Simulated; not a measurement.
**La in [Xe] 5d1 6s1 6d1: an all-electron calculation**

Aim: the levels, the sizes of the orbitals and the parts of the energy of neutral lanthanum.

The numbers are computed with a radial shooting solver on a logarithmic mesh, Libxc functionals (Dirac Kohn-Sham, exchange-only PBE, spin-unpolarised, spherical densities, finite nucleus; open shells are shared between the two j in proportion to 2j + 1), except any that are marked as measured or tabulated.

## Step 1: The system

```
element            : lanthanum (Z = 57)
charge             : 0
electrons          : 57
configuration      : [Xe] 5d1 6s1 6d1
nuclear rms radius : 4.855 fm
```

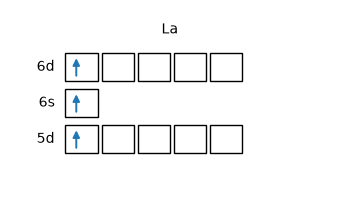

Occupation of the outer shells (arrows by Hund's rule).

In the logs a row gives level, spin channel, occupation and eigenvalue; Etot, Ekin, Encl (electron-nucleus), Eh (Hartree) and Exc are energies, all in hartree; err is the last residual, it the number of iterations.

## Step 2: Self-consistent calculation

Input:

```text
Z 57
configuration [Xe] 5d1 6s1 6d1
relativity Dirac
functional pbe,
spin unpolarised
j_filling average
nucleus finite rms 4.855 fm
c 137.035999084
```

Run with:

```console
> python run_ks.py task.json out
```

This one command runs every case of the session in turn.

The program printed:

```text
1s1/2   1   2.0000       -1422.89732139
2s1/2   1   2.0000        -226.48701846
2p1/2   1   2.0000        -213.61879220
2p3/2   1   4.0000        -198.43500550
3s1/2   1   2.0000         -48.49336957
3p1/2   1   2.0000         -43.06633692
3p3/2   1   4.0000         -40.10750446
3d3/2   1   4.0000         -30.59776357
3d5/2   1   6.0000         -29.96464681
4s1/2   1   2.0000          -9.84892838
4p1/2   1   2.0000          -7.85230242
4p3/2   1   4.0000          -7.22243465
4d3/2   1   4.0000          -3.94922580
4d5/2   1   6.0000          -3.83993193
5s1/2   1   2.0000          -1.50675261
5p1/2   1   2.0000          -0.96539355
5p3/2   1   4.0000          -0.87313382
5d3/2   1   0.4000          -0.19222295
5d5/2   1   0.6000          -0.18484888
6s1/2   1   1.0000          -0.19563111
6d3/2   1   0.4000          -0.01654961
6d5/2   1   0.6000          -0.01619202
Etot -8493.923149490674
Ekin 9092.087918456844
Encl -20663.274605492086
Eh 3277.9581310924586
Exc -200.69459354789055
err 3.148647778634077e-09
it 16
```

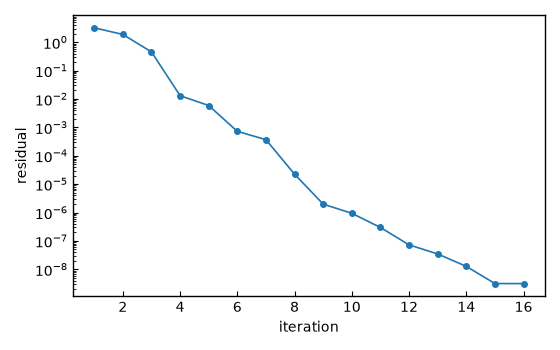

Residual of the self-consistent cycle.

## Step 3: Orbitals and density

Sizes of the orbitals, from the radial functions (bohr):

| level | occupation | energy (eV) | <r> | outermost maximum (interpolated) | 90 % within | nodes |
| --- | --- | --- | --- | --- | --- | --- |
| 1s1/2 | 2 | -38719 | 0.02507 | 0.0161 | 0.0452 | 0 |
| 2s1/2 | 2 | -6163.0 | 0.1070 | 0.0911 | 0.166 | 1 |
| 2p1/2 | 2 | -5812.9 | 0.08990 | 0.0695 | 0.148 | 0 |
| 2p3/2 | 4 | -5399.7 | 0.09600 | 0.0747 | 0.156 | 0 |
| 3s1/2 | 2 | -1319.6 | 0.2849 | 0.261 | 0.419 | 2 |
| 3p1/2 | 2 | -1171.9 | 0.2747 | 0.247 | 0.413 | 1 |
| 3p3/2 | 4 | -1091.4 | 0.2867 | 0.259 | 0.430 | 1 |
| 3d3/2 | 4 | -832.61 | 0.2577 | 0.208 | 0.404 | 0 |
| 3d5/2 | 6 | -815.38 | 0.2615 | 0.211 | 0.409 | 0 |
| 4s1/2 | 2 | -268.00 | 0.6543 | 0.609 | 0.940 | 3 |
| 4p1/2 | 2 | -213.67 | 0.6747 | 0.619 | 0.982 | 2 |
| 4p3/2 | 4 | -196.53 | 0.7017 | 0.643 | 1.02 | 2 |
| 4d3/2 | 4 | -107.46 | 0.7624 | 0.667 | 1.15 | 1 |
| 4d5/2 | 6 | -104.49 | 0.7720 | 0.675 | 1.16 | 1 |
| 5s1/2 | 2 | -41.001 | 1.558 | 1.41 | 2.24 | 4 |
| 5p1/2 | 2 | -26.270 | 1.751 | 1.54 | 2.55 | 3 |
| 5p3/2 | 4 | -23.759 | 1.831 | 1.61 | 2.67 | 3 |
| 6s1/2 | 1 | -5.323 | 4.204 | 3.66 | 6.12 | 5 |
| 5d3/2 | 0.4 | -5.231 | 2.834 | 2.19 | 4.43 | 2 |
| 5d5/2 | 0.6 | -5.030 | 2.888 | 2.23 | 4.52 | 2 |
| 6d3/2 | 0.4 | -0.450 | 12.10 | 9.99 | 18.6 | 3 |
| 6d5/2 | 0.6 | -0.441 | 12.27 | 10.1 | 18.8 | 3 |

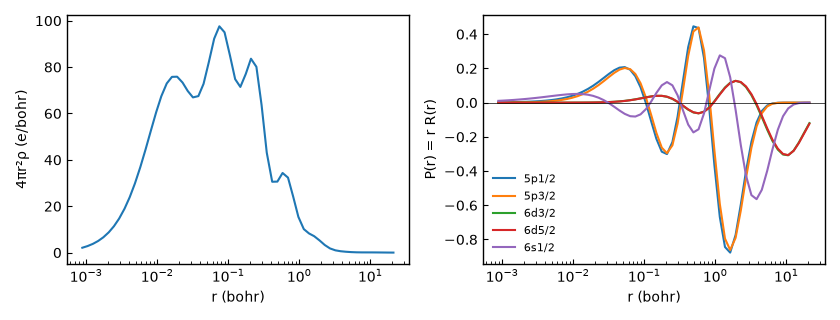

Radial density (left) and radial functions of outer levels (right).

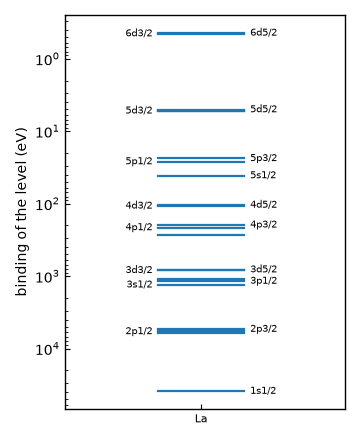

Level scheme on a logarithmic scale; filled levels blue, empty ones red.

Radial Coulomb (F) and exchange (G) integrals, eV:

| integral | shells | value |
| --- | --- | --- |
| F0 | 6d5/2, 6d5/2 | 2.005 |
| F2 | 6d5/2, 6d5/2 | 1.039 |
| F4 | 6d5/2, 6d5/2 | 0.681 |
| F0 | 6d5/2, 6d3/2 | 2.019 |
| F2 | 6d5/2, 6d3/2 | 1.046 |
| F4 | 6d5/2, 6d3/2 | 0.686 |
| G0 | 6d5/2, 6d3/2 | 2.018 |
| G2 | 6d5/2, 6d3/2 | 1.045 |
| G4 | 6d5/2, 6d3/2 | 0.685 |
| F0 | 6d5/2, 5d5/2 | 2.659 |

X-ray form factor f at sin θ/λ (1/Å): 0.05: 54.81, 0.15: 48.61, 0.25: 42.08, 0.4: 34.40, 0.6: 27.23, 1: 18.56, 1.5: 13.48.

## Step 4: Summary of results

```
                        quantity                   value
                    total energy      -8493.9231 hartree
exchange-correlation share of it                  2.36 %
                            −T/E                  1.0704
          highest occupied level        6d5/2, -0.441 eV
    most extended occupied level  6d5/2, <r> = 12.3 bohr
 radius at density 0.001 e/bohr³               4.89 bohr
    maxima of the radial density                       5
```

**Reading.** 6 principal shells are occupied and 5 maxima appear in the radial density; where shells overlap, one shows as a shoulder or not at all. Relativity lifts −T/E to 1.070. This is not the tabulated ground configuration, so its levels and sizes aren't those of the ground state, and no measured value stands beside it.

The run behind this took 0.19 s on one thread (processor not recorded).
